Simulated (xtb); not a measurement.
# SiH4S2O (SMILES O[SiH2]SS) at GFN0-xTB

What is the energy change on altering one bond length of SiH4S2O at GFN0-xTB? 

The calculation is run with xtb 6.7.1.

6 further runs of the same task are left out: 6 set aside as unsound or not needed.

## (1) The system as given

SiH4S2O: 8 atoms, total charge 0, spin state singlet. SMILES: `O[SiH2]SS`. The coordinates come from a PBE0-D4/def2-TZVP relaxation. This is one conformer, not always the lowest.

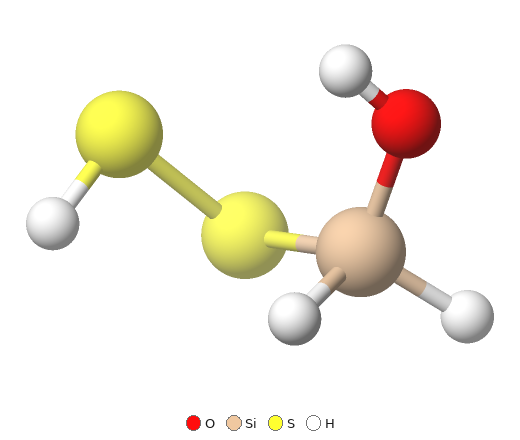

Viewed from a chosen angle; oxygen red, silicon light orange, sulfur yellow, hydrogen white.

## (2) Energy and gradient at GFN0-xTB

mol.xyz reads:

```xyz
8

O      0.26770     1.14280    -1.34200
Si     0.92850     0.28400    -0.11540
S      0.15500    -1.71370     0.01820
S     -1.81150    -1.12830     0.27620
H     -0.68150     1.27990    -1.29900
H      0.66920     0.93680     1.19230
H      2.37470     0.15900    -0.40470
H     -1.81000    -1.01750     1.61840
```

On the command line:

```bash
$ xtb mol.xyz --grad --chrg 0 --gfn 0 -P 1 | tee mol.out
```

What it wrote:

```text
* xtb version 6.7.1
[...]
          :  # basis functions                  42          :
[...]
          :  # electrons                        26          :
[...]
 Zeroth order Hamiltonian       ...        0 min,  0.000 sec ( 13.990%)
[...]
         ::                     SUMMARY                     ::
         :::::::::::::::::::::::::::::::::::::::::::::::::::::
         :: total energy             -13.876299882148 Eh    ::
         :: gradient norm              0.024587747134 Eh/a0 ::
         :: HOMO-LUMO gap              3.508379307495 eV    ::
         ::.................................................::
         :: H0 energy                -13.865590411237 Eh    ::
         :: repulsion energy           0.074493091708 Eh    ::
         :: electrostat energy        -0.082916336683 Eh    ::
         :: -> Gsolv                   0.000000000000 Eh    ::
         ::    -> Gsasa                0.000000000000 Eh    ::
         ::    -> Gshift               0.000000000000 Eh    ::
         :: dispersion energy         -0.002286225936 Eh    ::
         :: short-range corr.          0.000000000000 Eh    ::
         :: add. restraining           0.000000000000 Eh    ::
         :: total charge              -0.000000000000 e     ::
         :::::::::::::::::::::::::::::::::::::::::::::::::::::
[...]
        13        2.0000           -0.3944001             -10.7322 (HOMO)
        14                         -0.2654695              -7.2238 (LUMO)
[...]
     #   Z          covCN         q      C6AA      α(0)
     1   8          1.575    -0.702    27.591     7.101
     2  14          3.549     0.600   135.522    21.642
     3  16          1.851    -0.116   143.289    20.183
     4  16          1.970    -0.059   140.911    20.014
     5   1          0.812     0.341     0.609     1.226
     6   1          0.912    -0.080     4.921     3.470
     7   1          0.913    -0.053     4.178     3.197
     8   1          0.922     0.069     2.099     2.266
[...]
     #   Z sym  total        # sym  WBO       # sym  WBO       # sym  WBO
 ---------------------------------------------------------------------------
     1   8      2.230 --     2      1.208     5      0.963
     2  14      4.037 --     1      1.208     3      0.954     6      0.881
                             7      0.880
     3  16      2.249 --     4      1.213     2      0.954
     4  16      2.274 --     3      1.213     8      0.952
     5   1      0.982 --     1      0.963
     6   1      0.918 --     2      0.881
     7   1      0.916 --     2      0.880
     8   1      0.979 --     4      0.952
 ---------------------------------------------------------------------------
[...]
          | TOTAL ENERGY              -13.876299882148 Eh   |
          | GRADIENT NORM               0.024587747134 Eh/α |
          | HOMO-LUMO GAP               3.508379307495 eV   |
           -------------------------------------------------
[...]
```

Standard error:

```text
normal termination of xtb
```

It took 0.031 s on 1 thread of Arm Neoverse N1, shared host.

## (3) The distorted shape at the same level

geom.xyz reads:

```xyz
8

O      0.069457     1.400444    -1.709986
Si     0.928500     0.284000    -0.115400
S      0.155000    -1.713700     0.018200
S     -1.811500    -1.128300     0.276200
H     -0.879743     1.537544    -1.666986
H      0.669200     0.936800     1.192300
H      2.374700     0.159000    -0.404700
H     -1.810000    -1.017500     1.618400
```

On the command line:

```bash
$ xtb geom.xyz --gfn0 --grad > xtb.out 2> xtb.err
```

What it wrote, shortened:

```text
* xtb version 6.7.1
[...]
          :  # basis functions                  42          :
[...]
          :  # electrons                        26          :
[...]
 Zeroth order Hamiltonian       ...        0 min,  0.001 sec ( 15.763%)
[...]
         ::                     SUMMARY                     ::
         :::::::::::::::::::::::::::::::::::::::::::::::::::::
         :: total energy             -13.843805058191 Eh    ::
         :: gradient norm              0.032803658364 Eh/a0 ::
         :: HOMO-LUMO gap              3.115977702139 eV    ::
         ::.................................................::
         :: H0 energy                -13.820306618152 Eh    ::
         :: repulsion energy           0.061207408407 Eh    ::
         :: electrostat energy        -0.082423439194 Eh    ::
         :: -> Gsolv                   0.000000000000 Eh    ::
         ::    -> Gsasa                0.000000000000 Eh    ::
         ::    -> Gshift               0.000000000000 Eh    ::
         :: dispersion energy         -0.002282409252 Eh    ::
         :: short-range corr.          0.000000000000 Eh    ::
         :: add. restraining           0.000000000000 Eh    ::
         :: total charge              -0.000000000000 e     ::
         :::::::::::::::::::::::::::::::::::::::::::::::::::::
[...]
        13        2.0000           -0.3952105             -10.7542 (HOMO)
        14                         -0.2807004              -7.6382 (LUMO)
[...]
          | TOTAL ENERGY              -13.843805058191 Eh   |
          | GRADIENT NORM               0.032803658364 Eh/α |
          | HOMO-LUMO GAP               3.115977702139 eV   |
           -------------------------------------------------
[...]
```

Standard error:

```text
normal termination of xtb
```

Run time: 0.03 s. Hardware: 1 thread of Arm Neoverse N1, shared host.

## (4) Results

Level: GFN0-xTB.

| quantity | value |
| --- | --- |
| first shape: total energy | -13.87630 Eh |
| first shape: dipole moment | 2.52 D |
| first shape: HOMO energy | -10.73 eV |
| first shape: LUMO energy | -7.22 eV |
| first shape: HOMO–LUMO gap | 3.51 eV |
| first shape: dispersion energy | -6.00 kJ/mol |
| first shape: largest force on an atom | 0.800 eV/Å |
| first shape: mean polarisability (D4 model) | 79.1 bohr³ |
| distorted shape: total energy | -13.84381 Eh |
| distorted shape: dipole moment | 4.12 D |
| distorted shape: HOMO energy | -10.75 eV |
| distorted shape: LUMO energy | -7.64 eV |
| distorted shape: HOMO–LUMO gap | 3.12 eV |
| distorted shape: dispersion energy | -5.99 kJ/mol |
| distorted shape: largest force on an atom | 0.818 eV/Å |
| distorted shape: mean polarisability (D4 model) | 81.7 bohr³ |
| energy change with the O1–Si2 bond stretched from 1.637 to 2.128 Å | 0.884 eV |

With the O1–Si2 bond stretched from 1.637 to 2.128 Å the energy rises by 0.88 eV (20.4 kcal/mol). The first shape isn't relaxed at this level, so the change isn't measured from a minimum. The largest force (first shape) is 0.80 eV/Å: the shape isn't a stationary point for this species at this level.
